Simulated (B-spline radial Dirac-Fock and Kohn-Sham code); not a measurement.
Neutral Lr. Computed with a B-spline radial code: Dirac partial waves in the static Dirac–Fock field with Furness–McCarthy exchange, no polarisation or absorption.

Predict the main features of the following plot. Integrated elastic and transport cross sections for electrons against energy.

The elastic and first transport cross sections are 65.3 and 11.5 bohr² at 50.0 eV, 7.80 and 1.02 bohr² at 3.00 keV and 0.655 and 0.00167 bohr² at 300 keV. Their ratio goes from 5.7 through a lowest value of 2.6 at 200 eV and then grows to 390 as the scattering turns forward. The model is rough under about 200 eV.

Here it is:

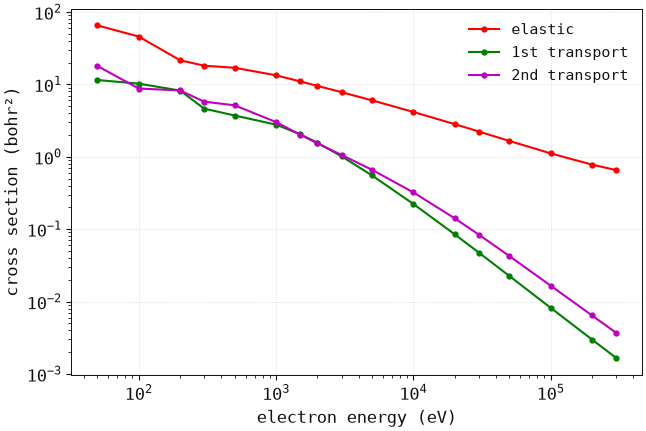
